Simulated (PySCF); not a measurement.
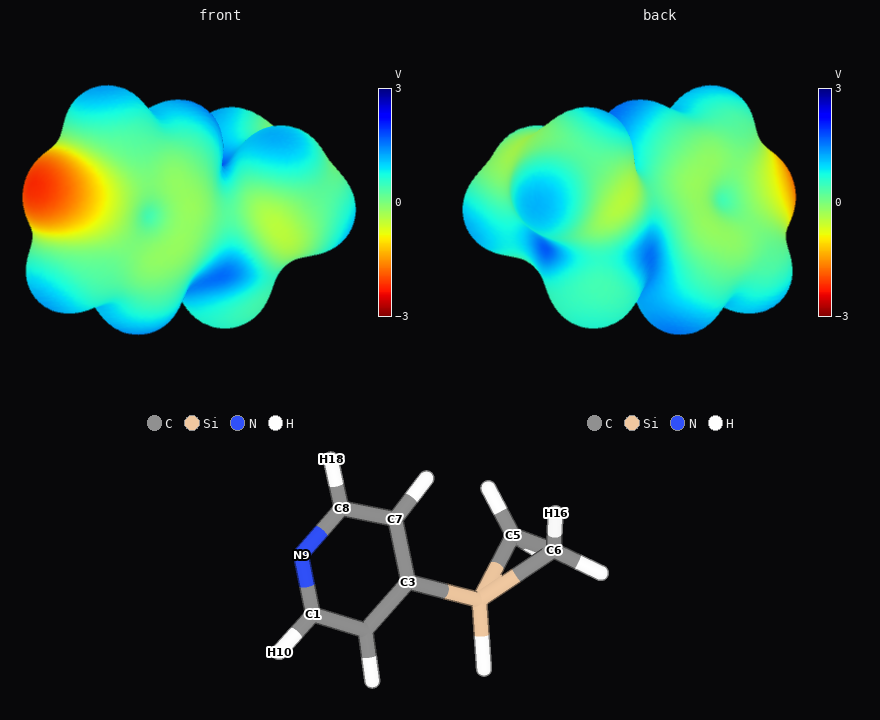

*C7H9NSi (SMILES c1cc([SiH]2CC2)ccn1). The electrostatic potential painted on the density surface at 0.004 e/bohr³, seen from the front and from behind; red is negative and blue positive. The bare structure is drawn below in the same view.*

Geometry: PBE0-D3(BJ)/def2-SVP.

Computed with PySCF 2.14.0, PBE0/pcSseg-1, SCF density, gas phase, non-relativistic.

Input file:

```
{"job": {"kind": "nmr", "xc": "PBE0", "basis": "pcSseg-1"}, "charge": 0, "multiplicity": 1}
C     -2.622973    -1.505514    -0.840127
C     -1.256411    -1.783947    -0.795517
C     -0.356391    -0.755213    -0.490038
Si     1.482177    -1.061610    -0.413496
C      2.650858     0.349415    -0.731921
C      2.524468    -0.049305     0.747916
C     -0.905871     0.511116    -0.244262
C     -2.286593     0.680836    -0.314397
N     -3.136374    -0.301860    -0.606233
H     -3.336748    -2.303152    -1.078293
H     -0.906359    -2.799763    -0.999388
H      1.880256    -2.451592    -0.747324
H      3.612844     0.155031    -1.218778
H      2.227840     1.319352    -1.019272
H      3.404800    -0.506965     1.212804
H      2.026781     0.666106     1.413119
H     -0.271127     1.367266     0.000610
H     -2.727592     1.666537    -0.124107
```

Launched as:

```sh
OMP_NUM_THREADS=1 python probes_run.py task.json out
```

Q: Describe the electrostatic potential map.

A: The most negative region (about −2.1 V) lies over N9, the most positive (about +1.6 V) over Si4, C5, C7 and H17. N9 is a likely acceptor of a hydrogen bond.

Run time: the PBE0/pcSseg-1 NMR shielding run behind this (18 atoms in its input) took 40 s of wall time on one thread of Arm Neoverse V1, with a peak memory of 0.96 GiB. The host was shared with other jobs.
